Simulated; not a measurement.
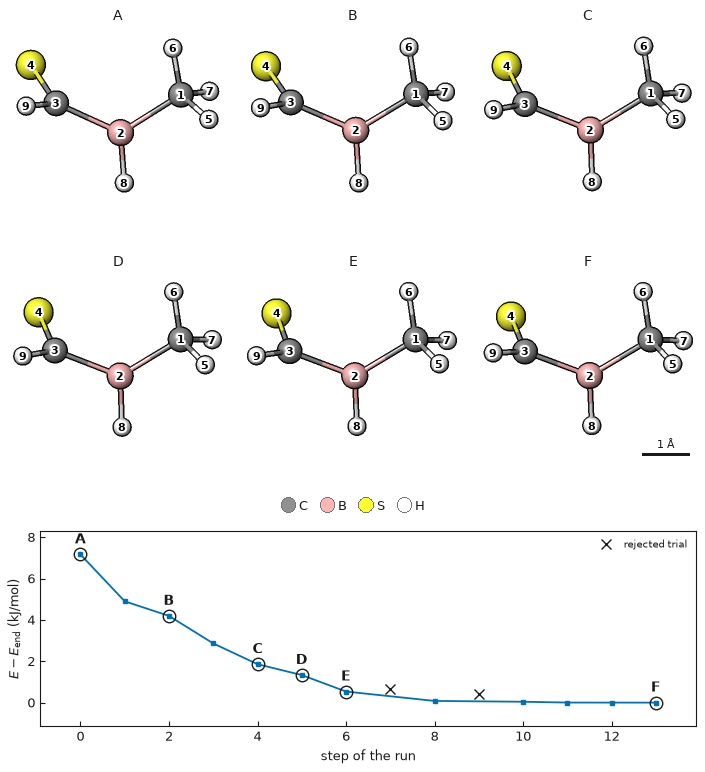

Frames of a relaxation of C2H5BS, marked on the history of the run. Style: ball-and-stick. Shown face on.

Method: RKS PBE0-D4/def2-TZVP. (force threshold 0.005 eV/Å; at most 200 steps)

Question: Describe the path.

Answer: The largest move after the best rigid fit is that of S4, 0.25 Å. Largest moves by element: S 0.25 Å, H 0.19 Å, C 0.15 Å, B 0.10 Å. Some distances before and after: B2–S4 2.686 → 2.365 Å, B2–H8 1.172 → 1.200 Å, C3–S4 1.632 → 1.620 Å, C1–H5 1.089 → 1.099 Å. Bond angles that change, for instance: B2–C3–S4 115.9° → 97.1°, B2–C3–H9 126.5° → 138.4°, S4–C3–H9 117.6° → 124.4°. Over 11 accepted moves (13 points after the start) the energy falls by 7.16 kJ/mol. The largest force component goes from 0.78 to 0.0022 eV/Å. The line search rejected the trial steps at points 7, 9 of the run. Cost: 53 s on 2 threads of Arm Neoverse V1, on a shared host. From step 0 to 2: B2 moves most (0.06 Å), energy −2.97 kJ/mol. From step 2 to 4: S4 moves most (0.13 Å), energy −2.33 kJ/mol. From step 4 to 5: S4 moves most (0.04 Å), energy −0.53 kJ/mol. From step 5 to 6: S4 moves most (0.07 Å), energy −0.80 kJ/mol. From step 6 to 13: H9 moves most (0.08 Å), energy −0.54 kJ/mol.

```json
{"step": "0", "E − E(0), kJ/mol": "0.00", "largest force component, eV/Å": "0.7807", "note": ""}
{"step": "1", "E − E(0), kJ/mol": "-2.26", "largest force component, eV/Å": "0.3866", "note": ""}
{"step": "2", "E − E(0), kJ/mol": "-2.97", "largest force component, eV/Å": "0.4045", "note": ""}
{"step": "3", "E − E(0), kJ/mol": "-4.30", "largest force component, eV/Å": "0.2388", "note": ""}
{"step": "4", "E − E(0), kJ/mol": "-5.30", "largest force component, eV/Å": "0.2429", "note": ""}
{"step": "5", "E − E(0), kJ/mol": "-5.83", "largest force component, eV/Å": "0.2352", "note": ""}
{"step": "6", "E − E(0), kJ/mol": "-6.63", "largest force component, eV/Å": "0.1538", "note": ""}
{"step": "7", "E − E(0), kJ/mol": "-6.49", "largest force component, eV/Å": "0.2918", "note": "rejected"}
{"step": "8", "E − E(0), kJ/mol": "-7.08", "largest force component, eV/Å": "0.0974", "note": ""}
{"step": "9", "E − E(0), kJ/mol": "-6.74", "largest force component, eV/Å": "0.1719", "note": "rejected"}
{"step": "10", "E − E(0), kJ/mol": "-7.12", "largest force component, eV/Å": "0.0396", "note": ""}
{"step": "11", "E − E(0), kJ/mol": "-7.16", "largest force component, eV/Å": "0.0212", "note": ""}
{"step": "12", "E − E(0), kJ/mol": "-7.16", "largest force component, eV/Å": "0.0074", "note": ""}
{"step": "13", "E − E(0), kJ/mol": "-7.16", "largest force component, eV/Å": "0.0022", "note": ""}
```
